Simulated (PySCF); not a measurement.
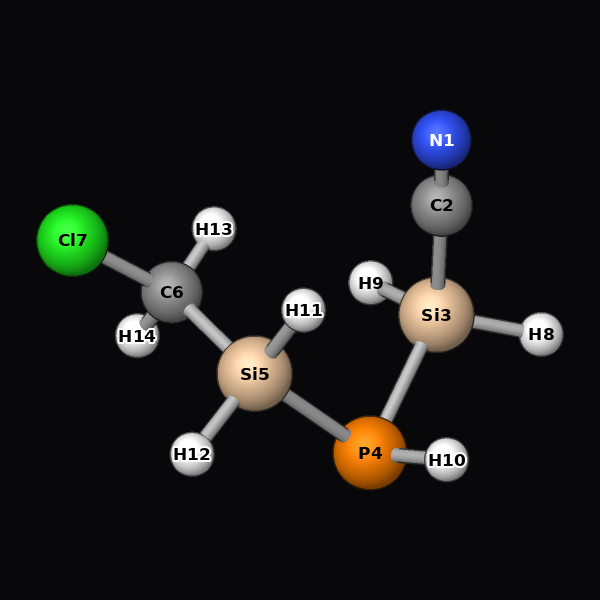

Computed geometry: PBE0-D3(BJ)/def2-SVP optimisation. No frequency run is at hand to confirm it as a minimum. Method: GIAO PBE0/pcSseg-1 NMR shielding, non-relativistic, IEF-PCM dimethylsulfoxide (PySCF 2.14.0). Principal shieldings σ11 ≤ σ22 ≤ σ33, span Ω = σ33 − σ11, skew κ = 3(σiso − σ22)/Ω.

Give the shielding tensors of the Cl atoms.

| atom | σ11 | σ22 | σ33 | σiso | Ω | κ |
| --- | --- | --- | --- | --- | --- | --- |
| Cl7 | 808.3 | 827.1 | 1106.7 | 914.0 | 298.4 | 0.87 |

Shieldings and span in ppm.

The PBE0/pcSseg-1 NMR shielding run behind this (14 atoms in its input) needed 22 s (wall time) on one thread of Arm Neoverse V1, with a peak memory of 1 GiB. The host was shared with other jobs.
